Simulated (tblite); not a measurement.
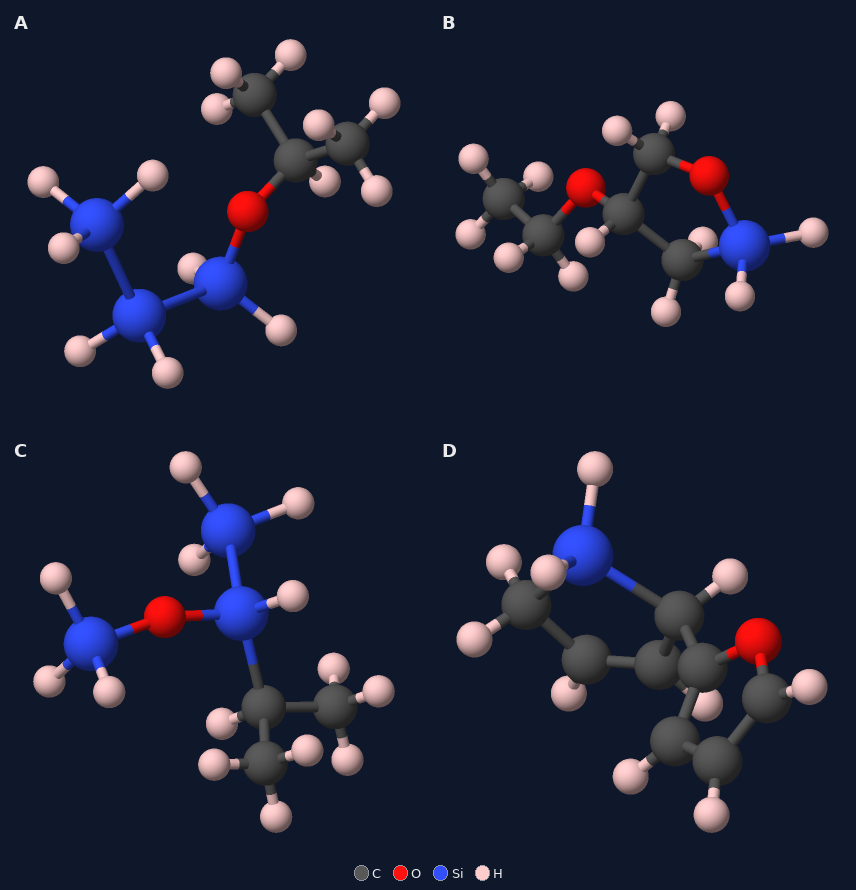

The picture comes from a calculation with tblite.

**Match each picture to its SMILES.**
(1) CC(C)O[SiH2][SiH2][SiH3]
(2) CCO[C@@H]1CO[SiH2]C1
(3) C1=C[C@H](c2ccco2)[SiH2]C1
(4) CC(C)[Si@@H]([SiH3])O[SiH3]

A is (1), B is (2), C is (4), D is (3).

Time and hardware: 4 timed runs behind this (inputs of 20 to 21 atoms) needed 0.84 to 0.96 s of wall time each, on one thread of Arm Neoverse V1 or Arm Neoverse V2. The hosts were shared with other jobs, which can slow a run.
